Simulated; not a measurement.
## Lattice dynamics of TlBiTeS (built on the sites of a database entry of TlBiS2)

How does TlBiTeS (built on the sites of a database entry of TlBiS2) vibrate, and is this structure a minimum?

Main program and level: unnamed code; DFT PBEsol, scalar-relativistic, plane waves, PAW.

The structure was built from a prototype and need not be the compound's stable phase.

## (1) Starting point

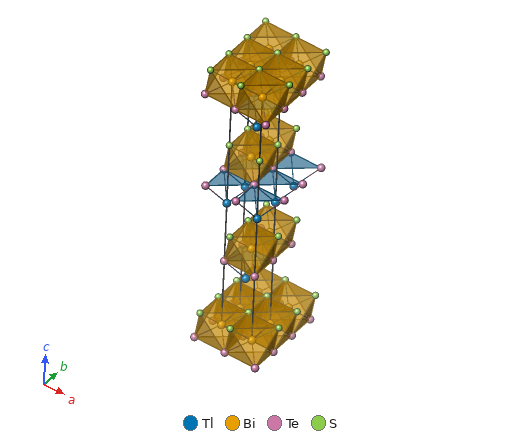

Start, viewed from a free direction; thallium blue, bismuth orange, tellurium pink, sulfur green. 1×2×1 cells are drawn. This picture shows the conventional cell, with its axes. Bonds to atoms that aren't drawn are left out. Some periodic images of atoms are drawn too.

## (2) Coarse relaxation

The start is far from rest, so a relaxation with loose tolerances brings it close first.

Input file input.yaml:

```yaml
crystal:
  lattice:
    - [2.14021, 1.23565, 7.6039]
    - [-2.14021, 1.23565, 7.6039]
    - [0.0, -2.4713, 7.6039]
  atoms:
    - { symbol: Tl, position: [0.5, 0.5, 0.5] }
    - { symbol: Bi, position: [0.0, 0.0, 0.0] }
    - { symbol: Te, position: [0.2624, 0.2624, 0.2624] }
    - { symbol: S, position: [0.7376, 0.7376, 0.7376] }
kpoints:
  mp_grid: { grid: [6, 6, 6] }
hamiltonian:
  xc: pbesol
scf:
  occupations: { method: gaussian, width: 0.1 }
output:
  forces: true
  stress: true
  eigenvalues: true
relax:
  adjacent_minimum: "off"
  f_tol: 0.05
  max_steps: 80
  cell: { stress_tol: 0.5 }
```

Command:

```console
$ dft run input.yaml --threads 8 --pin off --max-ram 14336MiB --backend cpu --events-out ev --progress --plain --runs-dir out
```

Numbers of over 12 decimals in the logs are rounded to 6 here.

What it wrote:

```text
The last accepted step is kept in <dir> (removed where the run ends without a failure and the disk answers)
[...]
cell:  # Å, volume = 118.7644 Å³
    - [2.145123, 1.238487, 7.450605]
    - [-2.145123, 1.238487, 7.450605]
    - [-1.0054056189527949e-17, -2.476974, 7.450605]
  atoms:
    - { symbol: Tl, position: [0.488635, 0.488635, 0.488635] }
    - { symbol: Bi, position: [0.00873617, 0.00873617, 0.00873617] }
    - { symbol: Te, position: [0.260298, 0.260298, 0.260298] }
    - { symbol: S, position: [0.742330, 0.742330, 0.742330] }
[key lines of the parts left out:]
SCF converged after 4 iterations
Free energy (F): -31325.437773 eV
Fermi energy:    8.720913 eV
P = ⅓ Tr σ = 0.1011 GPa (1.011 kbar)
```

Wall time 8.6 s (8 threads of AMD EPYC 9B14 (Zen 4), shared host); peak memory 0.65 GiB; 57 s of CPU time.

Relaxation path:

```
step  energy less that of the first step (eV)  largest force component (eV/Å)  pressure (GPa)  volume (Å³)
   1                                   0.0000                          2.0509            1.21       120.65
   2                                  -0.2856                          0.2344           -1.01       122.11
   3                                  -0.3015                          0.2061           -0.21       120.22
   4                                  -0.3169                          0.1632            0.38       118.17
   5                                  -0.3261                          0.0506            0.48       117.69
   6                                  -0.3285                          0.0134            0.10       118.76
  7*                                  -0.3282                          0.0133            0.10       118.76
```

Relaxation steps marked * repeat the geometry before them on a plane-wave basis chosen anew for their cell, so energy and pressure can jump there.

The run keeps the 6 symmetry operations that it works with, so distortions that break them were not tested.

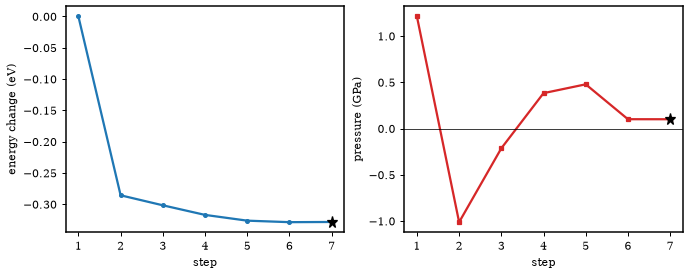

Energy and pressure along the relaxation. Stars mark steps on a basis chosen anew.

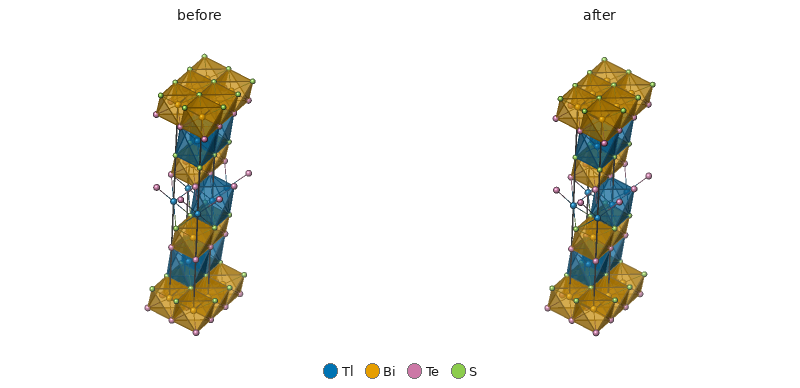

The structure before and after the relaxation, drawn at the same scale.

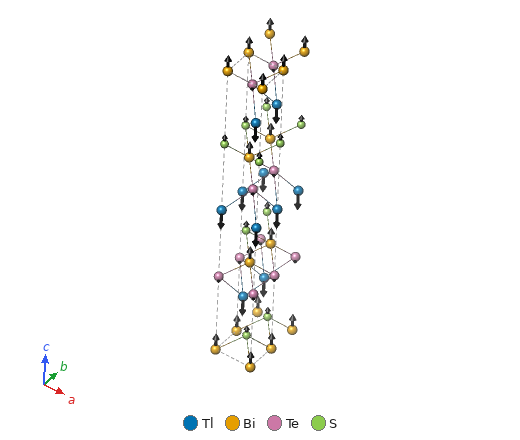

Displacements in the relaxation, exaggerated, measured against the changing cell; the longest in the cell stands for 0.25 Å. Bonds to atoms that aren't drawn are left out. 1×2×1 conventional cells are drawn. Some periodic images of atoms are drawn too.

```
conventional cell, symmetrised  before   after  change
                         a (Å)   4.280   4.290  +0.2 %
                         b (Å)   4.280   4.290  +0.2 %
                         c (Å)  22.812  22.352  -2.0 %
              volume (Å³/atom)   30.16   29.69  -1.6 %
```

The atoms that moved most (Å, as changes of fractional coordinates times the final cell):

```
atom     dx     dy      dz  length
 Tl1  0.000  0.000  -0.254   0.254
 Bi2  0.000  0.000   0.195   0.195
  S4  0.000  0.000   0.106   0.106
 Te3  0.000  0.000  -0.047   0.047
```

The relaxed structure:

```xyz
4
Lattice="2.1451 1.2385 7.4506 -2.1451 1.2385 7.4506 0.0000 -2.4770 7.4506" Properties=species:S:1:pos:R:3 pbc="T T T"
Tl    0.0000    0.0000   10.9219
Bi    0.0000    0.0000    0.1953
Te    0.0000    0.0000    5.8181
S     0.0000    0.0000   16.5924
```

Numbers from this step:

* pressure: 0.1011 GPa
* volume per atom: 29.69 Å³
* gap on the k-mesh: 0.2439 eV
* direct gap on mesh: 0.2439 eV

In this step the volume went from 30.16 to 29.69 Å³/atom.

## (3) Relaxation

Harmonic phonons are second derivatives at a point where the forces vanish, and they are wanted at zero stress, so atoms and cell are relaxed first.

Input file input.yaml:

```yaml
crystal:
  lattice:
    - [2.1451225988, 1.2384871099, 7.4506052884]
    - [-2.1451225988, 1.2384871099, 7.4506052884]
    - [0.0, -2.4769742198, 7.4506052884]
  atoms:
    - { symbol: Tl, position: [0.4886354316, 0.4886354316, 0.4886354316] }
    - { symbol: Bi, position: [0.0087361659, 0.0087361659, 0.0087361659] }
    - { symbol: Te, position: [0.2602983988, 0.2602983988, 0.2602983988] }
    - { symbol: S, position: [0.7423300037, 0.7423300037, 0.7423300037] }
kpoints:
  mp_grid: { grid: [9, 9, 9] }
hamiltonian:
  xc: pbesol
scf:
  occupations: { method: gaussian, width: 0.01 }
output:
  forces: true
  stress: true
  eigenvalues: true
  write_density: true
  write_potential: true
  elf: true
  volumetric_format: npy
relax:
  adjacent_minimum: "off"
  f_tol: 0.005
  max_steps: 80
  cell: { stress_tol: 0.05 }
```

What it wrote:

```text
[...]
Crystal: 4 atoms, lattice volume = 118.764 Å³
Basis set: ecut = 420 eV, 2299 PW (Γ), FFT grids on a1−a2, a2, −a2+a3, exchange–correlation on 60×108×60 points (8 copies of the dense FFT grid, shifted against one another)
Bands: 30, of which v1, the nominal top of the filled ones, is band 25 counted from 1 (24 counted from 0)
Symmetry: 6 space group operations
[...]
k-points: 85 of 729 (time reversal used)
[...]
SCF iter   1: F=—  HF=-31325.443157 eV  |F-HF|=—  |Δ(HF+E_count)|=         —  Δρ=3.43e-3  dr2=2.63e-2  ethr=1.77e-3  ⟨swp⟩=8.1  Hψ=12296  notcnv=0
[...]
SCF iter   7: F=-31325.432991 eV  HF=-31325.432991 eV  |F-HF|=1.91e-8  |Δ(HF+E_count)|=   3.80e-7  Δρ=3.56e-6  dr2=2.10e-8  ethr=2.00e-10  ⟨swp⟩=15.0  Hψ=22304  notcnv=0
SCF 1 converged in 7 iterations: F = -31325.432991 eV  dr2 = 2.10e-8
[...]
relax step   1: F+E_penalty+E_count = -31325.43299132 eV  Δ(F+E_penalty+E_count) = +0.000e0 eV  max|allowed force component| = 7.484e-3 eV/Å  Δτ_max = 0.0000 Å  P = +0.134 GPa  Ω = 118.764 Å³  (7 SCF iters, dr2 threshold 1.00e-7 eV, accepted)
Crystal: 4 atoms, lattice volume = 119.202 Å³
Basis set: ecut = 420 eV, 2317 PW (Γ), FFT grids on a1−a2, a2, −a2+a3, exchange–correlation on 60×108×60 points (8 copies of the dense FFT grid, shifted against one another)
[...]
SCF iter   5: F=-31325.433355 eV  HF=-31325.433355 eV  |F-HF|=8.91e-10  |Δ(HF+E_count)|=   1.15e-9  Δρ=3.62e-6  dr2=2.28e-8  ethr=3.40e-10  ⟨swp⟩=10.6  Hψ=19712  notcnv=0
SCF 2 converged in 5 iterations: F = -31325.433355 eV  dr2 = 2.28e-8
relax step   2: F+E_penalty+E_count = -31325.43335545 eV  Δ(F+E_penalty+E_count) = -3.641e-4 eV  max|allowed force component| = 2.452e-2 eV/Å  Δτ_max = 0.0030 Å  P = -0.039 GPa  Ω = 119.202 Å³  energy of the carried Pulay correction = -7.239e-5 eV  (5 SCF iters, dr2 threshold 1.70e-7 eV, accepted)
Crystal: 4 atoms, lattice volume = 119.582 Å³
Basis set: ecut = 420 eV, 2329 PW (Γ), FFT grids on a1−a2, a2, −a2+a3, exchange–correlation on 60×108×60 points (8 copies of the dense FFT grid, shifted against one another)
[...]
SCF iter   5: F=-31325.433396 eV  HF=-31325.433396 eV  |F-HF|=3.06e-9  |Δ(HF+E_count)|=   7.70e-8  Δρ=4.36e-6  dr2=2.42e-8  ethr=7.52e-11  ⟨swp⟩=11.8  Hψ=21589  notcnv=0
SCF 3 converged in 5 iterations: F = -31325.433396 eV  dr2 = 2.42e-8
relax step   3: F+E_penalty+E_count = -31325.43339635 eV  Δ(F+E_penalty+E_count) = -4.090e-5 eV  max|allowed force component| = 1.175e-2 eV/Å  Δτ_max = 0.0126 Å  P = -0.062 GPa  Ω = 119.582 Å³  energy of the carried Pulay correction = -1.350e-4 eV  (5 SCF iters, dr2 threshold 3.76e-8 eV, accepted)
[...]
relax step   4: F+E_penalty+E_count = -31325.43357226 eV  Δ(F+E_penalty+E_count) = -1.759e-4 eV  max|allowed force component| = 4.851e-3 eV/Å  Δτ_max = 0.0045 Å  P = -0.005 GPa  Ω = 119.335 Å³  energy of the carried Pulay correction = -9.421e-5 eV  (5 SCF iters, dr2 threshold 1.66e-8 eV, accepted)
[...]
SCF iter   6: F=-31325.433669 eV  HF=-31325.433669 eV  |F-HF|=0.00e0  |Δ(HF+E_count)|=  2.44e-10  Δρ=5.63e-8  dr2=4.64e-12  ethr=1.00e-12  ⟨swp⟩=6.6  Hψ=12720  notcnv=0
SCF 5 converged in 6 iterations: F = -31325.433669 eV  dr2 = 4.64e-12
relax step   5: F+E_penalty+E_count = -31325.43366898 eV  Δ(F+E_penalty+E_count) = -9.672e-5 eV  max|allowed force component| = 4.847e-3 eV/Å  Δτ_max = 0.0000 Å  P = -0.005 GPa  Ω = 119.335 Å³  stress off target by 8.73e-3 GPa  SCF on the basis re-selected at this cell (its energy is not comparable with the rows above)  (6 SCF iters)
basis re-selected at this cell: Δ(F+E_penalty+E_count) = -9.672e-5 eV, ΔP = -0.000 GPa vs the last step (what re-selecting the basis moved, of the pressure what is left beyond the Pulay correction that the steps carried, after the strain that the cell walked since its last selection, with what the two solves' SCF thresholds leave and, on support functions, any second-order correction that the steps lacked; it is no m [...]
SCF converged after 6 iterations
Free energy (F): -31325.433669 eV
[...]
Internal energy: -31325.433669 eV  (E = F + TS)
E sigma→0 (E₀):  -31325.433669 eV
Fermi energy:    8.668855 eV
[...]
--- Forces (eV/Å), atoms counted from 1 ---
  atom   1  Tl     0.00000000    -0.00000000    -0.00084275
  atom   2  Bi    -0.00000000     0.00000000     0.00484679
  atom   3  Te    -0.00000000     0.00000000    -0.00298171
  atom   4  S      0.00000000    -0.00000000    -0.00102203
  max |Σ_I F_I| component: 2.98e-7 eV/Å
--- Stress (GPa, compression-positive) ---
       -0.008735       0.000000       0.000000
        0.000000      -0.008735      -0.000000
        0.000000      -0.000000       0.002028
  P = ⅓ Tr σ = -0.0051 GPa (-0.051 kbar)
--- Band table (eV; the first three rows and the last of 85) ---
  k-point 0: bands = [... 21 lower, 6.4515, 7.5376, 7.5376, 8.5298, 8.8079, 9.9013, 9.9013, 13.4440, ... 1 higher]
  k-point 1: bands = [... 21 lower, 6.4613, 7.0294, 7.4260, 7.9411, 9.5389, 10.1749, 10.7392, 12.7127, ... 1 higher]
  k-point 2: bands = [... 21 lower, 6.2646, 7.1673, 7.1867, 7.6070, 10.0732, 10.6831, 10.7387, 12.6070, ... 1 higher]
  k-point 84: bands = [... 21 lower, 6.5276, 7.4728, 7.4802, 8.1863, 9.7421, 10.0814, 10.2643, 12.5512, ... 1 higher]
--- Relaxed structure (4 steps of the walk, 4 accepted, 1 SCFs on fresh bases) ---
[...]
cell:  # Å, volume = 119.3348 Å³
    - [2.142220, 1.236811, 7.506688]
    - [-2.142220, 1.236811, 7.506688]
    - [1.826426992998498e-18, -2.473623, 7.506688]
  atoms:
    - { symbol: Tl, position: [0.488523, 0.488523, 0.488523] }
    - { symbol: Bi, position: [0.00863029, 0.00863029, 0.00863029] }
    - { symbol: Te, position: [0.260680, 0.260680, 0.260680] }
    - { symbol: S, position: [0.742167, 0.742167, 0.742167] }
```

The job ended after 16 s (8 threads; peak memory 0.77 GiB).

Relaxation path:

```
step  energy less that of the first step (eV)  largest force component (eV/Å)  pressure (GPa)  volume (Å³)
   1                                   0.0000                          0.0075            0.13       118.76
   2                                  -0.0004                          0.0245           -0.04       119.20
   3                                  -0.0004                          0.0117           -0.06       119.58
   4                                  -0.0006                          0.0049            0.00       119.33
  5*                                  -0.0007                          0.0048           -0.01       119.33
```

Relaxation steps marked * repeat the geometry before them on a plane-wave basis chosen anew for their cell, so energy and pressure can jump there.

Forces are held to the 6 operations that the run works with; a distortion that breaks them can't arise in this run.

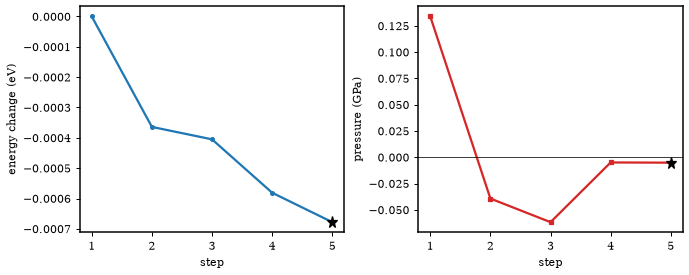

Energy and pressure along the relaxation. Stars mark steps on a basis chosen anew.

```
conventional cell, symmetrised  before   after  change
                         a (Å)   4.290   4.284  -0.1 %
                         b (Å)   4.290   4.284  -0.1 %
                         c (Å)  22.352  22.520  +0.8 %
              volume (Å³/atom)   29.69   29.83  +0.5 %
```

Final coordinates:

```cif
data_structure
_symmetry_space_group_name_H-M 'P 1'
_symmetry_Int_Tables_number 1
_cell_length_a 7.9037
_cell_length_b 7.9037
_cell_length_c 7.9037
_cell_angle_alpha 31.452
_cell_angle_beta 31.452
_cell_angle_gamma 31.452
_cell_volume 119.33
loop_
_atom_site_label
_atom_site_type_symbol
_atom_site_fract_x
_atom_site_fract_y
_atom_site_fract_z
_atom_site_occupancy
Tl1 Tl 0.48852 0.48852 0.48852 1
Bi2 Bi 0.00863 0.00863 0.00863 1
Te3 Te 0.26068 0.26068 0.26068 1
S4 S 0.74217 0.74217 0.74217 1
```

Numbers from this step:

- pressure: -0.005147 GPa
- gap on the k-mesh: 0.2780 eV
- volume per atom: 29.83 Å³
- direct gap on mesh: 0.2780 eV

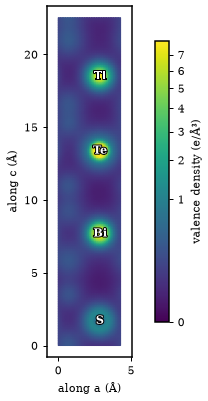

Valence density in the ac plane of the conventional cell at fractional y = 0.333, with atoms of Tl and Bi and Te and S within 0.2 Å of it. It is the smooth field of the valence electrons, not physical close to the nuclei. The colour scale is stretched toward low values.

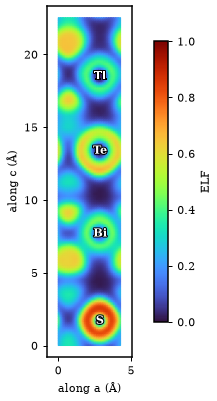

ELF in the ac plane of the conventional cell at fractional y = 0.333, with atoms of Tl and Bi and Te and S within 0.2 Å of it. It is the smooth field of the valence electrons, not physical close to the nuclei.

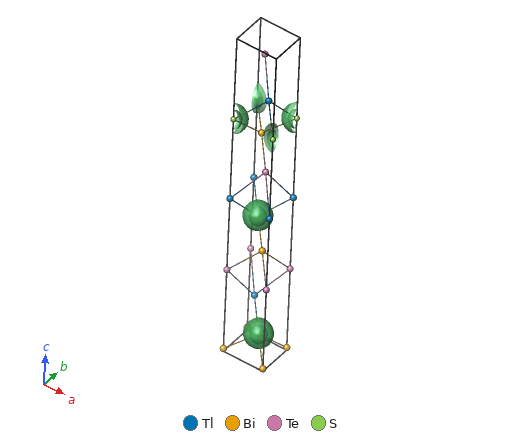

Surface of ELF = 0.79. Bonds to atoms that aren't drawn are left out.

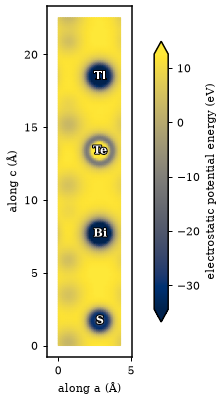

Electrostatic potential energy in the ac plane of the conventional cell at fractional y = 0.333, with atoms of Tl and Bi and Te and S within 0.2 Å of it. With pseudopotentials it is smooth inside the atoms' cores, unlike the true potential.

In this step the volume went from 29.69 to 29.83 Å³/atom.

## (4) Tight relaxation

Phonons need a cell at rest on their own settings, so the relaxation is repeated with tight tolerances on forces and stress on the k mesh and occupations of the first response run.

input.yaml, the sections that differ from step 3:

```yaml
crystal:
  lattice:
    - [2.1422201976, 1.2368114077, 7.5066877036]
    - [-2.1422201976, 1.2368114077, 7.5066877036]
    - [0.0, -2.4736228155, 7.5066877036]
  atoms:
    - { symbol: Tl, position: [0.4885225271, 0.4885225271, 0.4885225271] }
    - { symbol: Bi, position: [0.0086302881, 0.0086302881, 0.0086302881] }
    - { symbol: Te, position: [0.2606803319, 0.2606803319, 0.2606803319] }
    - { symbol: S, position: [0.7421668528, 0.7421668528, 0.7421668528] }
scf:
  occupations: { method: fixed }
relax:
  adjacent_minimum: "off"
  f_tol: 0.001
  max_steps: 60
  cell: { stress_tol: 0.01 }
# kpoints, hamiltonian, output: as in step 3
```

What it wrote:

```text
[...]
Crystal: 4 atoms, lattice volume = 119.335 Å³
Basis set: ecut = 420 eV, 2329 PW (Γ), FFT grids on a1−a2, a2, −a2+a3, exchange–correlation on 60×108×60 points (8 copies of the dense FFT grid, shifted against one another)
Bands: 30, of which v1, the nominal top of the filled ones, is band 25 counted from 1 (24 counted from 0)
Symmetry: 6 space group operations
[...]
--- Relaxed structure (3 steps of the walk, 3 accepted, 1 SCFs on fresh bases) ---
[...]
cell:  # Å, volume = 119.3118 Å³
    - [2.141925, 1.236641, 7.507311]
    - [-2.141925, 1.236641, 7.507311]
    - [0, -2.473282, 7.507311]
  atoms:
    - { symbol: Tl, position: [0.488524, 0.488524, 0.488524] }
    - { symbol: Bi, position: [0.00864872, 0.00864872, 0.00864872] }
    - { symbol: Te, position: [0.260661, 0.260661, 0.260661] }
    - { symbol: S, position: [0.742166, 0.742166, 0.742166] }
[key lines of the parts left out:]
SCF converged after 7 iterations
Free energy (F): -31325.433672 eV
Fermi energy:    8.533437 eV
P = ⅓ Tr σ = 0.0004 GPa (0.004 kbar)
```

Wall time 13 s (8 threads); peak memory 0.78 GiB; 96 s of CPU time.

Little changed from the start: no atom moved by 0.005 Å and no cell edge by 0.1 %.

This step gave:

```
pressure           : 3.53e-4 GPa
gap on the k-mesh  : 0.2786 eV
direct gap on mesh : 0.2786 eV
```

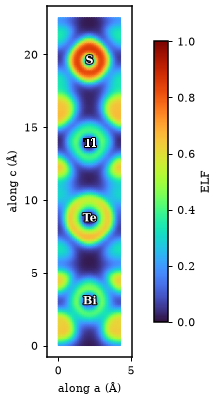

ELF in the ac plane of the conventional cell at fractional y = 0.000, with atoms of Tl and Bi and Te and S within 0.2 Å of it. It is the smooth field of the valence electrons, not physical close to the nuclei. The map starts off the cell's origin, so that atoms lie inside it.

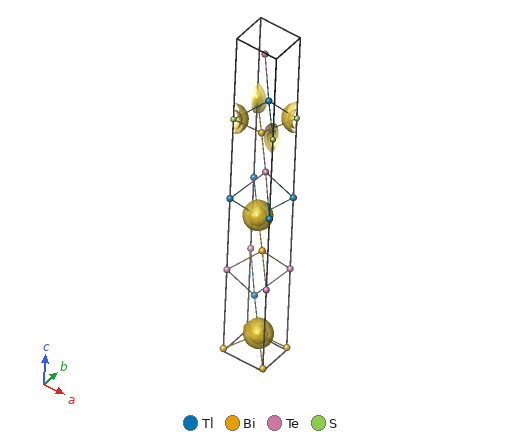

Surface of ELF = 0.79. Bonds to atoms that aren't drawn are left out.

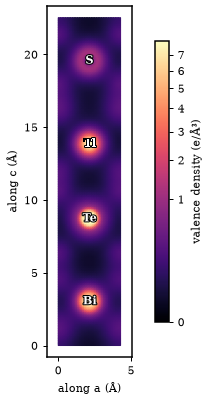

Valence density in the ac plane of the conventional cell at fractional y = 0.000, with atoms of Tl and Bi and Te and S within 0.2 Å of it. It is the smooth field of the valence electrons, not physical close to the nuclei. The map starts off the cell's origin, so that atoms lie inside it. The colour scale is stretched toward low values.

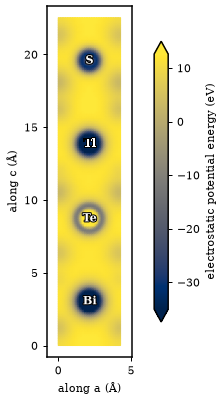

Electrostatic potential energy in the ac plane of the conventional cell at fractional y = 0.000, with atoms of Tl and Bi and Te and S within 0.2 Å of it. With pseudopotentials it is smooth inside the atoms' cores, unlike the true potential. The map starts off the cell's origin, so that atoms lie inside it.

The largest force component left is 0.67 meV/Å and the pressure is 0.000 GPa, within the tolerances set. The cell now holds 29.83 Å³/atom.

(Continued in part 2 of 2.)

[Logs are printed without paths, hosts, clocks, repeated set-up lines and the standing remarks that a program may print on its own settings, such as how far it seeks lower states.]

[Hosts, paths, dates, database ids (printed as entryN), source tags and the programs' standing remarks are cut or masked in the printed files.]
